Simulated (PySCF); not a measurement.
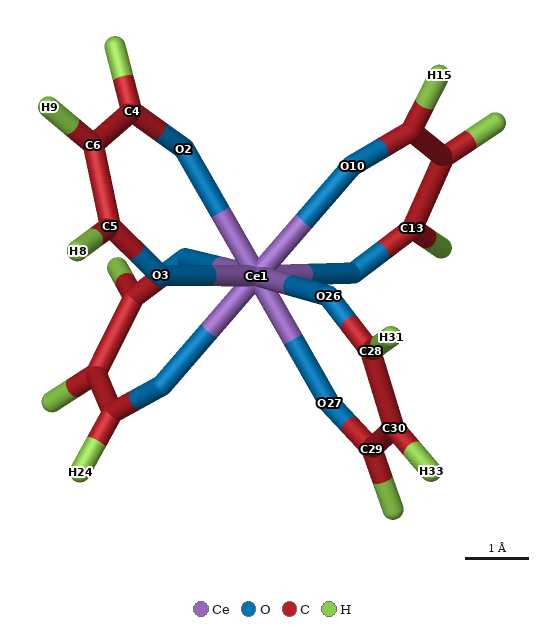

*The structure as given in the input (stick view, seen at a tilt; atoms are numbered from 1 in the order of the input). Sticks mark near contacts.*

Bond lengths as drawn: Ce–O 2.35 Å, C–C 1.40 Å, C–H 1.09 to 1.11 Å and C–O 1.26 Å.

Single-point calculation of C$_{12}$H$_{12}$CeO$_{8}$

- system: C$_{12}$H$_{12}$CeO$_{8}$ (Ce(mal)4)
- method: RKS r2SCAN, Ce lcecp-2-SVP with ECP46, O def2-SVP, C def2-SVP, H def2-SVP; non-relativistic Hamiltonian with a scalar-relativistic core potential; density fitting (PySCF 2.14.0)

It belongs to a series of runs on one base structure; here: finer grid at the relaxed geometry.

## Log
```
init E= -1103.79401357905
  HOMO = -0.211681369696599  LUMO = -0.083678623117951  gap/eV = 3.48313
cycle= 1 E= -1103.79401375549  delta_E= -1.76e-07  |g|= 0.00215  |ddm|= 0.00492
  HOMO = -0.211694619902803  LUMO = -0.0837517411162239  gap/eV = 3.48150
cycle= 2 E= -1103.79400821338  delta_E= 5.54e-06  |g|= 0.00549  |ddm|= 0.00668
  HOMO = -0.211743681193801  LUMO = -0.0837736582358294  gap/eV = 3.48224
cycle= 3 E= -1103.79401467852  delta_E= -6.47e-06  |g|= 0.000584  |ddm|= 0.00554
  HOMO = -0.211717197532491  LUMO = -0.0837366732187128  gap/eV = 3.48253
cycle= 4 E= -1103.79401476122  delta_E= -8.27e-08  |g|= 0.000193  |ddm|= 0.000793
  HOMO = -0.211712033434521  LUMO = -0.083732242286651  gap/eV = 3.48251
cycle= 5 E= -1103.79401476984  delta_E= -8.62e-09  |g|= 5.48e-05  |ddm|= 0.000254
  HOMO = -0.21171111230449  LUMO = -0.083732474980187  gap/eV = 3.48248
cycle= 6 E= -1103.79401477053  delta_E= -6.91e-10  |g|= 1.5e-05  |ddm|= 6.49e-05
  HOMO = -0.21171299162599  LUMO = -0.0837332034869383  gap/eV = 3.48251
Extra cycle  E= -1103.79401477041  delta_E= 1.19e-10  |g|= 2.65e-05  |ddm|= 4.24e-05
converged SCF energy = -1103.79401477041
```

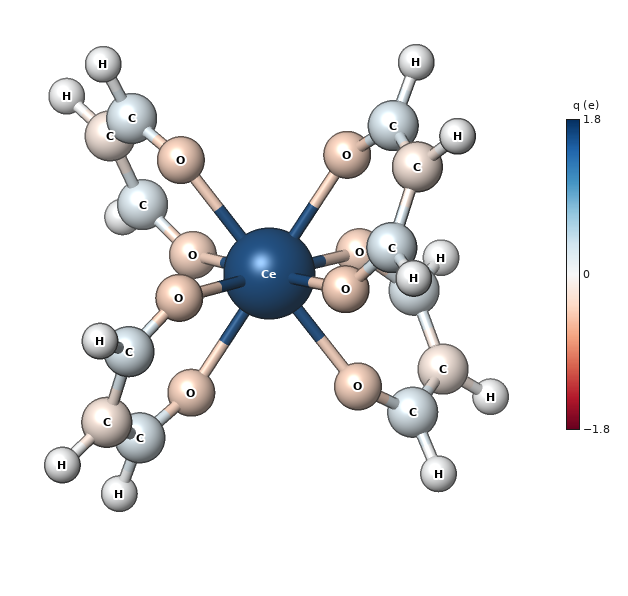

*Mulliken charges, as the colour of each atom (ball-and-stick view, seen at a tilt; Mulliken charges depend strongly on the basis).*

By element: Ce +1.68, O −0.41, C −0.21 to +0.27 and H +0.03 e.

This output came from the following input.

## Input
```python
mol = gto.M(atom='''
Ce     0.00000     0.00000    -0.00000
O      1.36082     0.02428     1.92103
O      1.36082     1.92103     0.02428
C      2.18388     0.78475     2.50704
C      2.18388     2.50704     0.78475
C      2.62958     2.02250     2.02250
H      2.58338     0.42816     3.47927
H      2.58338     3.47927     0.42816
H      3.34706     2.60393     2.60393
O     -1.36082    -0.02428     1.92103
O     -1.36082    -1.92103     0.02428
C     -2.18388    -0.78475     2.50704
C     -2.18388    -2.50704     0.78475
C     -2.62958    -2.02250     2.02250
H     -2.58338    -0.42816     3.47927
H     -2.58338    -3.47927     0.42816
H     -3.34706    -2.60393     2.60393
O      1.36082    -1.92103    -0.02428
O      1.36082    -0.02428    -1.92103
C      2.18388    -2.50704    -0.78475
C      2.18388    -0.78475    -2.50704
C      2.62958    -2.02250    -2.02250
H      2.58338    -3.47927    -0.42816
H      2.58338    -0.42816    -3.47927
H      3.34706    -2.60393    -2.60393
O     -1.36082     1.92103    -0.02428
O     -1.36082     0.02428    -1.92103
C     -2.18388     2.50704    -0.78475
C     -2.18388     0.78475    -2.50704
C     -2.62958     2.02250    -2.02250
H     -2.58338     3.47927    -0.42816
H     -2.58338     0.42816    -3.47927
H     -3.34706     2.60393    -2.60393''',
    basis={'Ce': 'lcecp-2-SVP', 'O': 'def2-SVP', 'C': 'def2-SVP', 'H': 'def2-SVP'},
    ecp={'Ce': 'lcecp-2-SVP'},
    charge=0, spin=0)
mf = dft.RKS(mol, xc='R2SCAN')
mf.grids.atom_grid = (75, 302)  # f atoms: at least (60, 302), unpruned
mf = mf.density_fit()  # Ce AutoAux, O def2-universal-JKFIT, C def2-universal-JKFIT, H def2-universal-JKFIT
mf.conv_tol = 1e-09; mf.max_cycle = 55
mf.kernel(dm0)
```

The script is an equivalent of the set-up of the self-consistent field. The run itself was carried out by a driver, which started from the orbitals of the step before it where there was one and computed the further properties.

Launched with:
```bash
OMP_NUM_THREADS=8 python <driver script>
```

## Results in brief

- outcome: converged
- total energy: −1103.794015 hartree
- HOMO: −5.76 eV
- LUMO: −2.28 eV
- largest force (length of the vector): 0.067 eV/Å
- dipole moment: 0.00 D
- hardware: 8 threads of Arm Neoverse V2, 24 GiB of memory available, shared host
- wall time: 73 s (CPU time 9.8 min)
- peak memory: 5.9 GiB
